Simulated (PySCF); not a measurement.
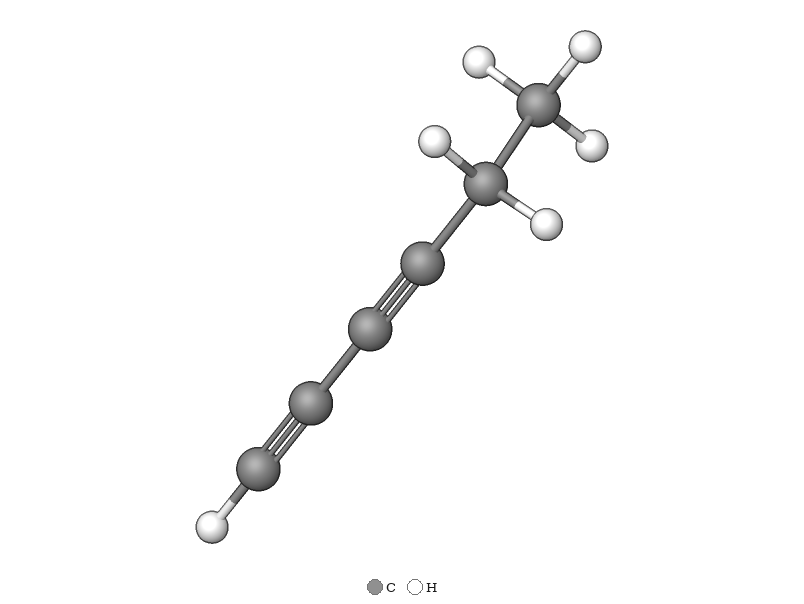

Figure drawn from computed geometries.

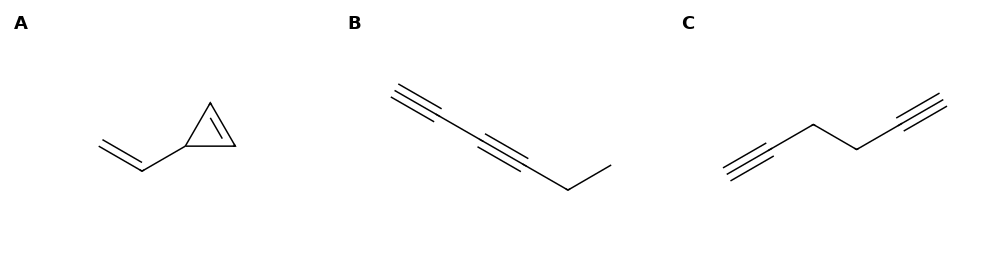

### The first picture shows one of the molecules drawn in the second. Which?

B, `C#CC#CCC`.

Cost: 3 timed runs behind this (inputs of 11 to 12 atoms) needed 13 to 15 s of wall time each, on one thread (processor not recorded).
